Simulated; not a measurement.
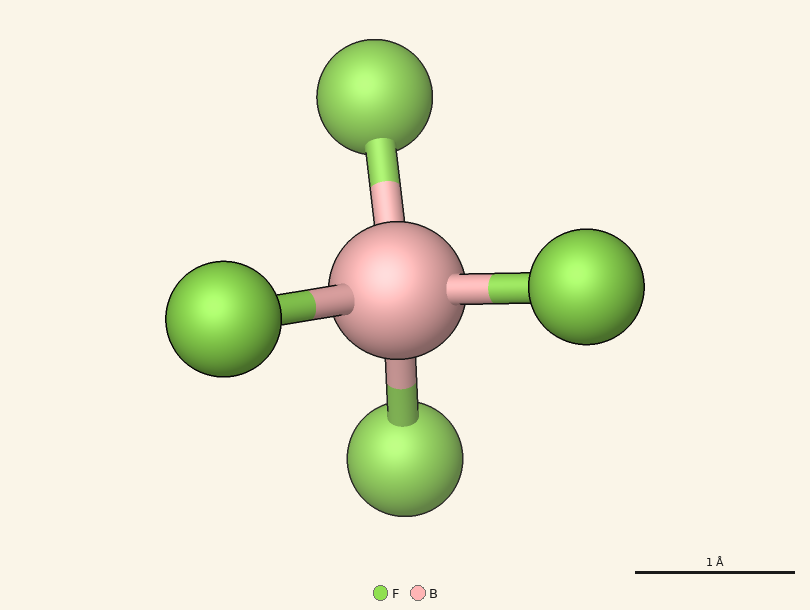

A ball-and-stick model of a molecule. Every bond is drawn as one stick, whatever its order.

State: charge −1, singlet. The geometry was computed by an optimisation with PBE0-D4/def2-TZVPD. No frequency run is at hand to confirm it as a minimum.

Count the atoms of each element.

BF₄⁻, 5 atoms: 1 boron and 4 fluorine.

Count the bonded pairs by element.

4 B–F. Sticks follow a distance rule.

How many atoms are distinct by symmetry?

2: 4 F, 1 B.

Cost: the PBE0-D4/def2-TZVPD run behind this (5 atoms in its input) took 21 s of wall time on 2 threads of Arm Neoverse V2. The host was shared, and the program was a development build.
